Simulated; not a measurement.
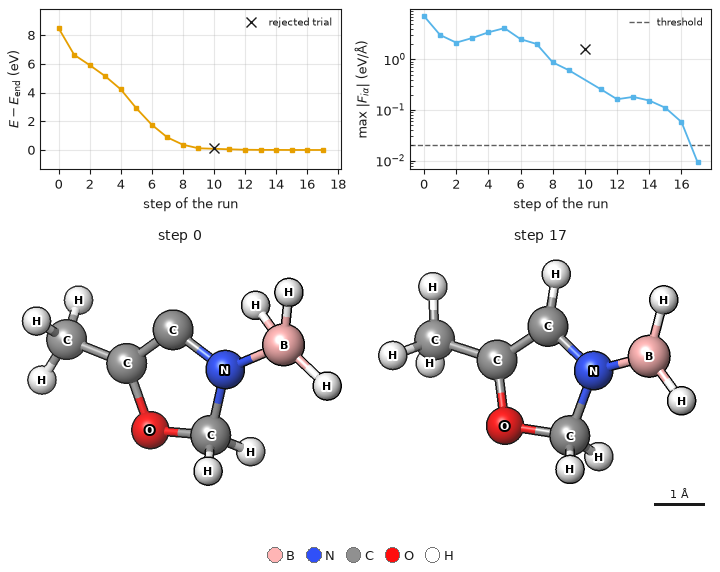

First and last geometry of a relaxation of C₄H₈BNO, with the history of the run. A ball-and-stick model, seen at a tilt.

The run was meant to prepare an end point of a later path (hydrogen shift) calculation, from a guessed geometry; whether the relaxed structure still is that end point isn't judged here.

Method: RHF/def2-SVP.

The input:
```yaml
crystal:
  periodic: [false, false, false]
  atoms:
    - { symbol: B, position_ang: [-0.7305, 0.5088, 2.4575] }
    - { symbol: "N", position_ang: [-0.4891, 0.3931, 0.9591] }
    - { symbol: C, position_ang: [0.4068, -0.5101, 0.3689] }
    - { symbol: C, position_ang: [0.4997, -0.3552, -0.9308] }
    - { symbol: C, position_ang: [1.2624, -1.148, -1.9079] }
    - { symbol: O, position_ang: [-0.4827, 0.6348, -1.2972] }
    - { symbol: C, position_ang: [-1.074, 1.1493, -0.1223] }
    - { symbol: H, position_ang: [-0.1744, -0.0993, 3.2305] }
    - { symbol: H, position_ang: [-1.5702, 1.3642, 2.8534] }
    - { symbol: H, position_ang: [-0.3014, -0.51289, 2.08211] }
    - { symbol: H, position_ang: [1.0331, -0.8098, -2.9062] }
    - { symbol: H, position_ang: [1.0501, -2.2153, -1.7834] }
    - { symbol: H, position_ang: [2.2875, -0.9461, -1.6907] }
    - { symbol: H, position_ang: [-0.9003, 2.242, -0.011] }
    - { symbol: H, position_ang: [-2.1973, 0.949, -0.1512] }
basis:
  gaussian: { orbitals: def2-SVP }
hamiltonian:
  xc: hf
relax:
  f_tol: 0.02
  max_steps: 50
output:
  orbitals: {}
```

Launched with:
```bash
dft run input.yaml --threads 2 --pin off --max-ram 3072MiB --backend cpu --events-out ev --progress --plain --runs-dir out
```

What do the curves and the structures tell?

Answer. It converged. The atom that moves furthest after the best rigid fit is H10 (1.54 Å). By element the largest moves are H 1.54 Å, O 0.40 Å, C 0.33 Å, B 0.26 Å, N 0.18 Å. Among the contacts that change: B1–H10 1.170 → 2.855 Å, C3–H10 1.854 → 1.076 Å, B1–N2 1.522 → 1.390 Å, C4–O6 1.442 → 1.364 Å. New bonds form: C3–H10 (1.85 → 1.08 Å). Bonds break: B1–H10 (1.17 → 2.85 Å). Among the angles between lasting bonds that change: C5–C4–O6 123.7° → 116.5°, C4–C5–H13 105.1° → 110.0°, C3–C4–O6 106.5° → 110.9°. Among other motions, torsion angles change about C4–C5 by about 55°. After 16 accepted moves (17 points after the start) the energy has fallen by 8.480 eV. The largest force component goes from 7.2 to 0.0093 eV/Å. The line search rejected the trial step at point 10 of the run, counted from 0. The run took 58 s on 2 threads of AMD EPYC 7R13 Processor (Zen 3) (shared host), peak memory 0.38 GiB.

```json
{"step": "0", "E − E(0), eV": "0.0000", "largest force component, eV/Å": "7.1559", "note": ""}
{"step": "1", "E − E(0), eV": "-1.8523", "largest force component, eV/Å": "3.0268", "note": ""}
{"step": "2", "E − E(0), eV": "-2.5701", "largest force component, eV/Å": "2.1382", "note": ""}
{"step": "3", "E − E(0), eV": "-3.3411", "largest force component, eV/Å": "2.6391", "note": ""}
{"step": "4", "E − E(0), eV": "-4.2570", "largest force component, eV/Å": "3.4160", "note": ""}
{"step": "5", "E − E(0), eV": "-5.5697", "largest force component, eV/Å": "4.1349", "note": ""}
{"step": "6", "E − E(0), eV": "-6.7239", "largest force component, eV/Å": "2.5070", "note": ""}
{"step": "7", "E − E(0), eV": "-7.6042", "largest force component, eV/Å": "2.0091", "note": ""}
{"step": "8", "E − E(0), eV": "-8.1105", "largest force component, eV/Å": "0.8717", "note": ""}
{"step": "9", "E − E(0), eV": "-8.3610", "largest force component, eV/Å": "0.6101", "note": ""}
{"step": "10", "E − E(0), eV": "-8.3572", "largest force component, eV/Å": "1.5674", "note": "rejected"}
{"step": "11", "E − E(0), eV": "-8.4320", "largest force component, eV/Å": "0.2555", "note": ""}
{"step": "12", "E − E(0), eV": "-8.4627", "largest force component, eV/Å": "0.1630", "note": ""}
{"step": "13", "E − E(0), eV": "-8.4728", "largest force component, eV/Å": "0.1815", "note": ""}
{"step": "14", "E − E(0), eV": "-8.4743", "largest force component, eV/Å": "0.1538", "note": ""}
{"step": "15", "E − E(0), eV": "-8.4788", "largest force component, eV/Å": "0.1105", "note": ""}
{"step": "16", "E − E(0), eV": "-8.4795", "largest force component, eV/Å": "0.0580", "note": ""}
{"step": "17", "E − E(0), eV": "-8.4799", "largest force component, eV/Å": "0.0093", "note": ""}
```
